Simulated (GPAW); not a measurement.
## A Pt chain with one Ni atom in line: relaxation, then transmission at several levels

How well does a Pt chain with one Ni atom in line conduct once its atoms have relaxed, and how much do cheaper levels lose?

Main program and level: GPAW 26.7.0; GPAW LCAO, PAW setups; relaxation of the junction within the symmetry of its start, lead ends held, in the first sound run; inputs show where later runs differ.

## (1) The structure

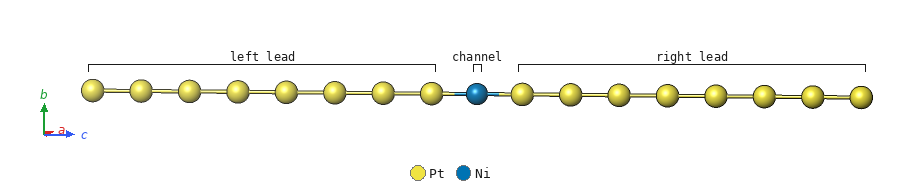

The cell as given, from the side, with the c axis across the page (platinum yellow, nickel blue).

The cell holds 17 atoms: 16 Pt and 1 Ni. Cell: a = 9.000 Å, b = 9.000 Å, c = 40.493 Å, α = 90.0°, β = 90.0°, γ = 90.0°. Regions: left lead, 8 atoms (8 Pt); channel, 1 atom (1 Ni); right lead, 8 atoms (8 Pt). Vacuum lies along a and b. The structure is stacked along c, and the current runs across the ab planes.

## (2) Relaxation

Transmission follows bond lengths closely, so the atoms between the held lead ends are relaxed first, within whatever symmetry the start has.

run.py reads:

```python
import json
from ase import Atoms
from ase.constraints import FixAtoms
from ase.optimize import BFGS
from gpaw import GPAW, FermiDirac

device = Atoms(
    ['Pt', 'Pt', 'Pt', 'Pt', 'Pt', 'Pt', 'Pt', 'Pt', 'Ni', 'Pt', 'Pt', 'Pt', 'Pt', 'Pt', 'Pt', 'Pt', 'Pt'],
    positions=[
        [4.50000, 4.50000, 1.20000],
        [4.50000, 4.50000, 3.60000],
        [4.50000, 4.50000, 6.00000],
        [4.50000, 4.50000, 8.40000],
        [4.50000, 4.50000, 10.80000],
        [4.50000, 4.50000, 13.20000],
        [4.50000, 4.50000, 15.60000],
        [4.50000, 4.50000, 18.00000],
        [4.50000, 4.50000, 20.24670],
        [4.50000, 4.50000, 22.49340],
        [4.50000, 4.50000, 24.89340],
        [4.50000, 4.50000, 27.29340],
        [4.50000, 4.50000, 29.69340],
        [4.50000, 4.50000, 32.09340],
        [4.50000, 4.50000, 34.49340],
        [4.50000, 4.50000, 36.89340],
        [4.50000, 4.50000, 39.29340]],
    cell=[[9.0, 0.0, 0.0], [0.0, 9.0, 0.0], [0.0, 0.0, 40.4934]],
    pbc=True,
    magmoms=[0.0, 0.0, 0.0, 0.0, 0.0, 0.0, 0.0, 0.0, 1.0, 0.0, 0.0, 0.0, 0.0, 0.0, 0.0, 0.0, 0.0])

device.set_constraint(FixAtoms([0, 1, 2, 3, 4, 5, 6, 10, 11, 12, 13, 14, 15, 16]))
device.calc = GPAW(mode='lcao', basis='dzp', xc='PBE', h=0.18,
                   kpts={'size': (1, 1, 2), 'gamma': True},
                   symmetry={'tolerance': 1e-3, 'extra_ids': [1, 1, 1, 1, 1, 1, 1, 0, 0, 0, 1, 1, 1, 1, 1, 1, 1]},
                   occupations=FermiDirac(0.1), maxiter=250,
                   mixer=dict(beta=0.05, nmaxold=8, weight=100.0),
                   convergence=dict(density=0.0001), txt='relax.txt')
path = []
opt = BFGS(device, maxstep=0.15)
opt.attach(lambda: path.append((device.get_potential_energy(), device.positions.tolist(), device.get_forces().tolist())))
relaxed = bool(opt.run(fmax=0.05, steps=50))
json.dump(dict(relaxed=relaxed, path=path, positions=device.positions.tolist(), moments=device.get_magnetic_moments().tolist(),
               forces=device.get_forces(apply_constraint=False).tolist()), open('result.json', 'w'))
```

The run is started by

```sh
$ OMP_NUM_THREADS=1 OPENBLAS_NUM_THREADS=1 python run.py
```

The program printed:

```text
Step          Energy          fmax
BFGS:    0      -50.965302        0.064660
BFGS:    1      -50.964893        0.099373
BFGS:    2      -50.964932        0.006060
```

It took 42 min on 1 thread of Arm Neoverse N1, shared host; peak memory 2.5 GiB.

No atom moved by 0.005 Å in the relaxation.

This step gave:

```
sum of the site moments : 1.369 μB
```

Site moment by atom:

```tsv
atom	site moment (μB)
Pt1	-0.059
Pt2	0.020
Pt3	0.087
Pt4	0.050
Pt5	-0.072
Pt6	-0.143
Pt7	-0.009
Pt8	0.318
Ni9	0.982
Pt10	0.318
Pt11	-0.009
Pt12	-0.143
Pt13	-0.072
Pt14	0.050
Pt15	0.087
Pt16	0.020
Pt17	-0.059
```

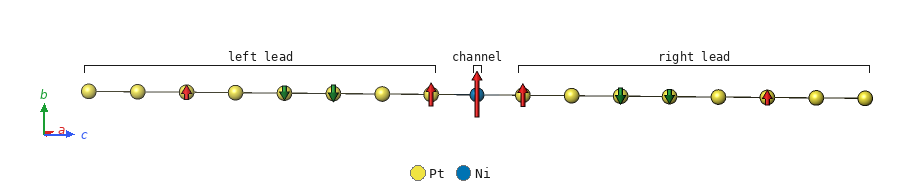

Site moment as arrows, the longest 0.982 μB. Up and down stand for the sign. Arrows give size and sign along the axis of quantisation, drawn up and down the page. Each arrow also spans its atom, so small moments look longer than they are. The two directions have two colours.

The relaxation lowered the energy of the cell by 2.3e-4 eV (energies extrapolated to zero smearing; the optimiser's log prints free energies). The largest force left on a free atom is 0.0061 eV/Å.

## (3) Double-zeta polarised basis

Localised orbitals split the wire into layers that couple to their neighbours alone, which is what the Green's function method needs; double zeta with polarisation is the usual level for numbers.

This step: GPAW LCAO, PAW setups; Landauer transmission from Green's functions with principal layers (ASE), zero bias (GPAW 26.7.0).

run.py reads:

```python
import json
import numpy as np
from ase import Atoms
from ase.transport.calculators import TransportCalculator
from gpaw import GPAW, FermiDirac
from gpaw.lcao.tools import get_lcao_hamiltonian
from scipy.linalg import eigh

# The junction with lead layers at both ends, along the third cell vector
device = Atoms(
    ['Pt', 'Pt', 'Pt', 'Pt', 'Pt', 'Pt', 'Pt', 'Pt', 'Ni', 'Pt', 'Pt', 'Pt', 'Pt', 'Pt', 'Pt', 'Pt', 'Pt'],
    positions=[
        [4.50000, 4.50000, 1.20000],
        [4.50000, 4.50000, 3.60000],
        [4.50000, 4.50000, 6.00000],
        [4.50000, 4.50000, 8.40000],
        [4.50000, 4.50000, 10.80000],
        [4.50000, 4.50000, 13.20000],
        [4.50000, 4.50000, 15.60000],
        [4.50000, 4.50000, 17.99643],
        [4.50000, 4.50000, 20.24670],
        [4.50000, 4.50000, 22.49697],
        [4.50000, 4.50000, 24.89340],
        [4.50000, 4.50000, 27.29340],
        [4.50000, 4.50000, 29.69340],
        [4.50000, 4.50000, 32.09340],
        [4.50000, 4.50000, 34.49340],
        [4.50000, 4.50000, 36.89340],
        [4.50000, 4.50000, 39.29340]],
    cell=[[9.0, 0.0, 0.0], [0.0, 9.0, 0.0], [0.0, 0.0, 40.4934]],
    pbc=True,
    magmoms=[0.0, 0.0, 0.0, 0.0, 0.0, 0.0, 0.0, 0.0, 1.0, 0.0, 0.0, 0.0, 0.0, 0.0, 0.0, 0.0, 0.0])

# One principal layer of the lead: the first 5 atoms of the device
lead = Atoms(
    ['Pt', 'Pt', 'Pt', 'Pt', 'Pt'],
    positions=[
        [4.50000, 4.50000, 1.20000],
        [4.50000, 4.50000, 3.60000],
        [4.50000, 4.50000, 6.00000],
        [4.50000, 4.50000, 8.40000],
        [4.50000, 4.50000, 10.80000]],
    cell=[[9.0, 0.0, 0.0], [0.0, 9.0, 0.0], [0.0, 0.0, 12.0]],
    pbc=True,
    magmoms=[0.0, 0.0, 0.0, 0.0, 0.0])

settings = dict(mode='lcao', basis='dzp', xc='PBE', h=0.18,
                occupations=FermiDirac(0.1), maxiter=250,
                mixer=dict(beta=0.05, nmaxold=8, weight=100.0),
                convergence=dict(density=0.0001))
energies = np.arange(-2, 2 + 1e-9, 0.025)
eta = 0.0001
n1, n2 = 1, 1
# k and -k transmit alike, so half of the mesh across the current serves
mesh = [(i, j) for i in range(n1) for j in range(n2) if (i, j) <= (-i % n1, -j % n2)]
weights = np.array([1 if (i, j) == (-i % n1, -j % n2) else 2 for i, j in mesh]) / (n1 * n2)

# [... helper functions left out ...]
fermi_lead = ground_state(lead, (1, 1, 10), 'lead.txt')
fermi_device = ground_state(device, (1, 1, 2), 'device.txt')
# [... loop over the mesh left out, but for ...]
        # Shift the lead onto the potential of the device's first layer
        shift = ((H[:, 0, 0] - H0[:, 0, 0]) / S0[0, 0]).real.mean()
# [...]
kT = 8.617333e-5 * 300
bias = [0.1, 0.2, 0.5, 1.0, 1.5, 2.0]
# [... integrals and printing left out ...]
```

The program printed:

```text
basis functions: device 459, principal layer 135
Fermi level: lead -4.5366 eV, device -4.4948 eV; lead shifted by -0.0016 eV
largest coupling past the next layer 8.09e-06 eV, largest misfit of the first layer 0.150 eV
  E-E_F (eV)   T up        T down      [channel counts left out]
    -2.000    2.9762e+00  2.3748e+00
    -1.975    2.9692e+00  2.3929e+00
    -1.950    2.9605e+00  2.4099e+00
    -1.925    2.9497e+00  2.4258e+00
    -1.900    2.9362e+00  2.4408e+00
    -1.875    2.9190e+00  2.4550e+00
    -1.850    2.8966e+00  2.4688e+00
    -1.825    2.8662e+00  2.4822e+00
    -1.800    2.8221e+00  2.4955e+00
    -1.775    2.7537e+00  2.5087e+00
    -1.750    2.6374e+00  2.5222e+00
    -1.725    2.4256e+00  2.5360e+00
    -1.700    2.0850e+00  2.5501e+00
    -1.675    1.9573e+00  2.5648e+00
    -1.650    2.3469e+00  2.5798e+00
    -1.625    2.6649e+00  2.5954e+00
[...]
1.825    9.5962e-01  9.5343e-01
     1.850    9.6023e-01  9.5379e-01
     1.875    9.6085e-01  9.5413e-01
     1.900    9.6149e-01  9.5446e-01
     1.925    9.6213e-01  9.5476e-01
     1.950    9.6277e-01  9.5505e-01
     1.975    9.6343e-01  9.5533e-01
     2.000    9.6408e-01  9.5558e-01
conductance at 300 K: 3.0729 G0 a cell; thermopower 3.688 uV/K
current from the zero-bias T(E) at 0.1 V: 23.809 uA
current from the zero-bias T(E) at 0.2 V: 47.62 uA
current from the zero-bias T(E) at 0.5 V: 119.15 uA
current from the zero-bias T(E) at 1.0 V: 245.59 uA
current from the zero-bias T(E) at 1.5 V: 368.05 uA
current from the zero-bias T(E) at 2.0 V: 466.85 uA
```

Run time: 28 min. Hardware: 1 thread; peak memory 2.7 GiB.

Numbers from this step:

| Property | Result |
| --- | --- |
| conductance | 3.073 G₀ |
| thermopower | 3.688 μV/K |
| largest coupling past the next principal layer | 8.09e-6 eV |
| largest misfit of the first principal layer | 0.1499 eV |
| shift that aligns the lead | -0.001592 eV |
| basis functions of the junction | 459 |
| basis functions of a principal layer | 135 |
| transmission at the Fermi level, spin up | 2.426 |
| transmission at the Fermi level, spin down | 3.721 |

Each spin. Table of transmission, zone mean by energy, zero at the Fermi level:

```tsv
energy (eV)	T, spin up	T, spin down
-2.0000	2.98	2.37
-1.7500	2.64	2.52
-1.5000	3.33	3.12
-1.2500	3.53	3.74
-1.1250	4.96	3.76
-1.0000	4.41	3.89
-0.7500	3.85	4.46
-0.5000	3.42	5.18
-0.4250	3.24	5.86
-0.2500	2.91	3.89
0.0000	2.43	3.72
0.2500	2.15	3.36
0.5000	1.82	2.87
0.7500	0.941	0.930
1.0000	0.944	0.934
1.2500	0.948	0.940
1.5000	0.952	0.947
1.7500	0.958	0.952
2.0000	0.964	0.956
```

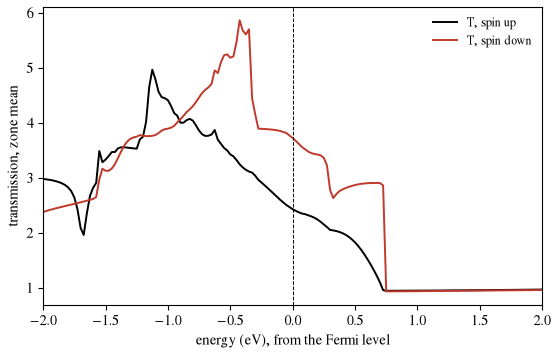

Transmission, zone mean, plotted against energy.

Not self-consistent under bias; the bias window is split evenly. The current through one cell, from the zero-bias transmission by bias:

```tsv
bias (V)	current through one cell, from the zero-bias transmission (μA)
0.100	23.8
0.200	47.6
0.500	119
1.000	246
1.500	368
2.000	467
```

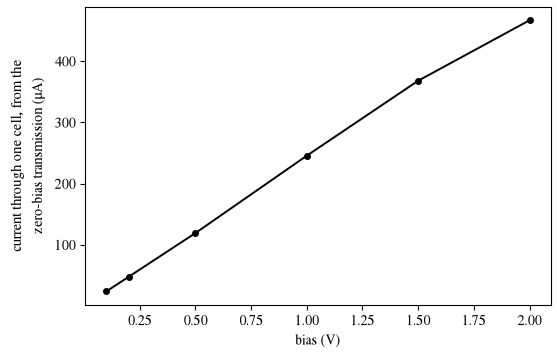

Current through one cell, from the zero-bias transmission, plotted against bias.

The transmission of the three most open eigenchannels by energy, zero at the Fermi level:

```tsv
energy (eV)	channel 1 up	channel 2 up	channel 3 up	channel 1 down	channel 2 down	channel 3 down
-2.000	0.993	0.993	0.990	0.907	0.734	0.734
-1.500	0.976	0.956	0.956	0.954	0.867	0.867
-1.000	0.917	0.897	0.897	0.997	0.945	0.945
-0.500	0.931	0.833	0.833	0.992	0.992	0.990
0.000	0.953	0.600	0.600	0.978	0.919	0.919
0.500	0.941	0.440	0.440	0.968	0.968	0.929
1.000	0.944	5.4e-7	0	0.934	9.5e-7	0
1.500	0.952	5.6e-7	0	0.947	1.0e-6	0
2.000	0.964	5.8e-7	0	0.956	1.1e-6	0
```

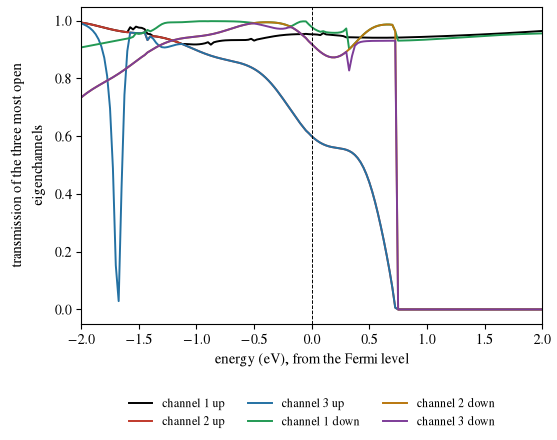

Transmission of the three most open eigenchannels against energy.

Site moment by atom:

```tsv
atom	site moment (μB)
Pt1	-0.056
Pt2	0.020
Pt3	0.084
Pt4	0.048
Pt5	-0.071
Pt6	-0.141
Pt7	-0.005
Pt8	0.322
Ni9	0.986
Pt10	0.322
Pt11	-0.005
Pt12	-0.141
Pt13	-0.071
Pt14	0.048
Pt15	0.084
Pt16	0.020
Pt17	-0.056
```

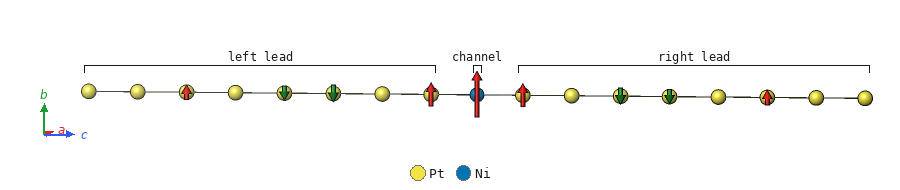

Site moment as arrows, the longest 0.986 μB. Up and down stand for the sign. Arrows give size and sign along the axis of quantisation, drawn up and down the page. Each arrow also spans its atom, so small moments look longer than they are. The two directions have two colours.

Couplings past the next layer reach 8.1e-6 eV, small enough to drop; the matrix elements of the cell's first layer differ from the bulk lead's by up to 0.15 eV. That layer keeps its own values in the calculation, and only beyond it is the lead taken as perfect. The Fermi levels of lead and junction count from different zeros of potential, one for each periodic cell; with both set to zero, the small remaining shift is what aligns them. Without spin-orbit coupling, which is large for these atoms, channel counts and T are those of the scalar-relativistic bands. By hand: G = 3.073 × 77.48 μS = 238 μS, a resistance of 4.20 kΩ; at 0.1 V a linear junction would pass 23.8 μA, and the integral over the bias window gives 23.8 μA. Mott's formula, S = -(π²/3)(k_B²T/e) d ln T/dE, has the prefactor 7.33 μV/K·eV at 300 K; T = 3.114 at -0.025 eV and 3.032 at 0.025 eV give a slope of -0.536 per eV and S = 3.93 μV/K, beside 3.69 μV/K from the thermal integral, which interpolates the same grid.

## (4) GPAW, szp: basis = "szp(dzp)"

The second zeta is dropped, the polarisation orbitals stay.

Edit run.py of step 3 so:

```diff
@@ -46,3 +46,3 @@
 
-settings = dict(mode='lcao', basis='dzp', xc='PBE', h=0.18,
+settings = dict(mode='lcao', basis='szp(dzp)', xc='PBE', h=0.18,
                 occupations=FermiDirac(0.1), maxiter=250,
```

The program printed:

```text
basis functions: device 255, principal layer 75
Fermi level: lead -4.6628 eV, device -4.5820 eV; lead shifted by -0.0056 eV
largest coupling past the next layer 8.13e-06 eV, largest misfit of the first layer 0.165 eV
  E-E_F (eV)   T up        T down      [channel counts left out]
    -2.000    2.9422e+00  2.2286e+00
    -1.975    2.9246e+00  2.2427e+00
    -1.950    2.9011e+00  2.2556e+00
    -1.925    2.8689e+00  2.2673e+00
    -1.900    2.8235e+00  2.2782e+00
    -1.875    2.7568e+00  2.2883e+00
    -1.850    2.6552e+00  2.2980e+00
    -1.825    2.4973e+00  2.3074e+00
    -1.800    2.2657e+00  2.3169e+00
    -1.775    2.0123e+00  2.3267e+00
    -1.750    1.9336e+00  2.3370e+00
    -1.725    2.1128e+00  2.3479e+00
    -1.700    2.3576e+00  2.3597e+00
    -1.675    2.5427e+00  2.3723e+00
    -1.650    2.6630e+00  2.3860e+00
    -1.625    2.7398e+00  2.4006e+00
[...]
1.825    9.5655e-01  9.4985e-01
     1.850    9.5692e-01  9.5005e-01
     1.875    9.5731e-01  9.5024e-01
     1.900    9.5771e-01  9.5040e-01
     1.925    9.5811e-01  9.5054e-01
     1.950    9.5854e-01  9.5067e-01
     1.975    9.5897e-01  9.5077e-01
     2.000    9.5941e-01  9.5085e-01
conductance at 300 K: 2.8683 G0 a cell; thermopower 4.427 uV/K
current from the zero-bias T(E) at 0.1 V: 22.226 uA
current from the zero-bias T(E) at 0.2 V: 44.473 uA
current from the zero-bias T(E) at 0.5 V: 111.58 uA
current from the zero-bias T(E) at 1.0 V: 230.32 uA
current from the zero-bias T(E) at 1.5 V: 338.67 uA
current from the zero-bias T(E) at 2.0 V: 431.87 uA
```

It took 18 min on 1 thread; peak memory 2.6 GiB.

Numbers from this step:

```
conductance                                    : 2.868 G₀
thermopower                                    : 4.427 μV/K
largest coupling past the next principal layer : 8.13e-6 eV
largest misfit of the first principal layer    : 0.1648 eV
shift that aligns the lead                     : -0.005557 eV
basis functions of the junction                : 255
basis functions of a principal layer           : 75
transmission at the Fermi level, spin up       : 2.241
transmission at the Fermi level, spin down     : 3.495
```

Each spin. Transmission, zone mean against energy, zero at the Fermi level:

```tsv
energy (eV)	T, spin up	T, spin down
-2.0000	2.94	2.23
-1.7500	1.93	2.34
-1.5000	2.88	2.49
-1.2500	3.54	3.61
-1.1250	4.48	3.67
-1.0000	4.04	3.76
-0.7500	3.51	4.27
-0.5000	3.22	4.77
-0.4250	3.05	5.85
-0.2500	2.68	3.83
0.0000	2.24	3.50
0.2500	2.09	3.00
0.5000	1.74	2.64
0.7500	0.948	0.941
1.0000	0.949	0.939
1.2500	0.951	0.941
1.5000	0.953	0.946
1.7500	0.956	0.949
2.0000	0.959	0.951
```

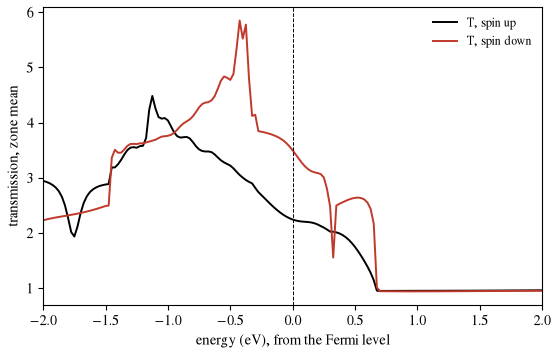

Transmission, zone mean, plotted against energy.

Not self-consistent under bias; the bias window is split evenly. Current through one cell, from the zero-bias transmission against bias:

```tsv
bias (V)	current through one cell, from the zero-bias transmission (μA)
0.100	22.2
0.200	44.5
0.500	112
1.000	230
1.500	339
2.000	432
```

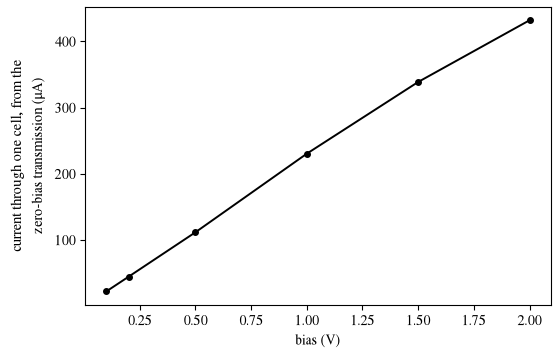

Current through one cell, from the zero-bias transmission against bias.

The transmission of the three most open eigenchannels by energy, zero at the Fermi level:

```tsv
energy (eV)	channel 1 up	channel 2 up	channel 3 up	channel 1 down	channel 2 down	channel 3 down
-2.000	0.988	0.988	0.966	0.890	0.669	0.669
-1.500	0.979	0.949	0.949	0.927	0.780	0.780
-1.000	0.949	0.872	0.872	0.996	0.931	0.879
-0.500	0.952	0.797	0.797	0.992	0.964	0.964
0.000	0.963	0.535	0.535	0.983	0.870	0.821
0.500	0.948	0.398	0.398	0.948	0.844	0.844
1.000	0.949	3.1e-7	0	0.939	3.9e-7	0
1.500	0.953	3.2e-7	0	0.946	4.1e-7	0
2.000	0.959	3.2e-7	0	0.951	4.3e-7	0
```

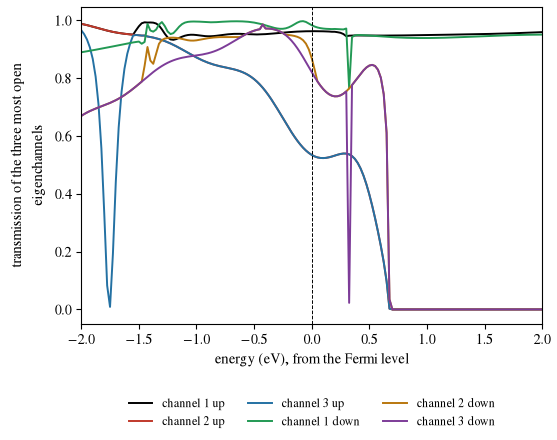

Transmission of the three most open eigenchannels against energy.

Site moment by atom:

```tsv
atom	site moment (μB)
Pt1	-0.07
Pt2	0.02
Pt3	0.10
Pt4	0.06
Pt5	-0.08
Pt6	-0.17
Pt7	-0.03
Pt8	0.34
Ni9	1.19
Pt10	0.34
Pt11	-0.03
Pt12	-0.17
Pt13	-0.08
Pt14	0.06
Pt15	0.10
Pt16	0.02
Pt17	-0.07
```

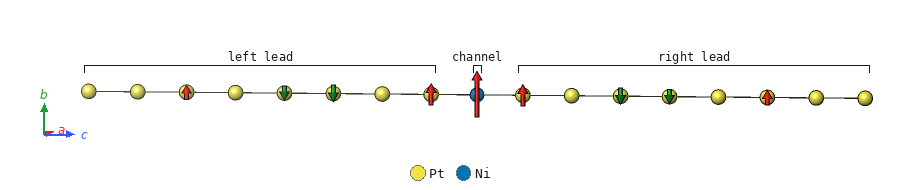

Site moment as arrows, the longest 1.19 μB. Up and down stand for the sign. Arrows give size and sign along the axis of quantisation, drawn up and down the page. Each arrow also spans its atom, so small moments look longer than they are. The two directions have two colours.

The conductance, 2.87 G₀, lies 6.7 % below that of the dzp run.

[end of part 1 of 2]

[Logs are printed without paths, hosts, clocks, repeated set-up lines and the standing remarks that a program may print on its own settings, such as how far it seeks lower states.]

[Hosts, paths, dates, database ids (printed as entryN), source tags and the programs' standing remarks are cut or masked in the printed files.]
